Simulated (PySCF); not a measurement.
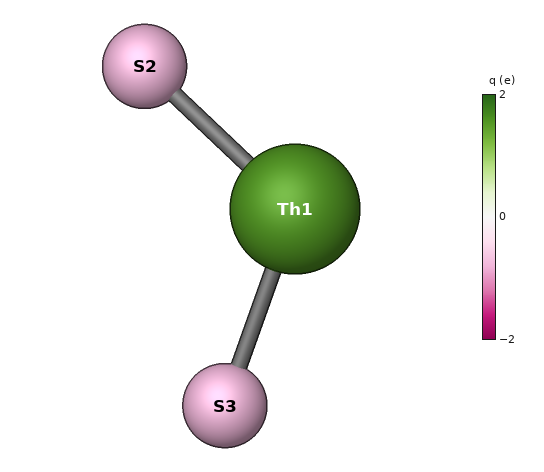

Atoms are coloured by their atomic polar tensor charges. Charge 0, singlet. The geometry was computed by an optimisation with B3LYP/RSC97/def2-SVP with core potentials. Method: RKS-based B3LYP, Th Stuttgart RSC 1997 with ECP60, S def2-SVP; scalar-relativistic core potentials; density fitting (PySCF 2.14.0).

Give the atomic polar tensor charges atom by atom.

```json
{"atom": "Th1", "value (e)": "1.54"}
{"atom": "S2", "value (e)": "−0.77"}
{"atom": "S3", "value (e)": "−0.77"}
```

The search tried a few shapes and spins; others may lie lower.

Cost: the PySCF run behind this (3 atoms in its input) took 30 s of wall time on 4 threads (processor not recorded).
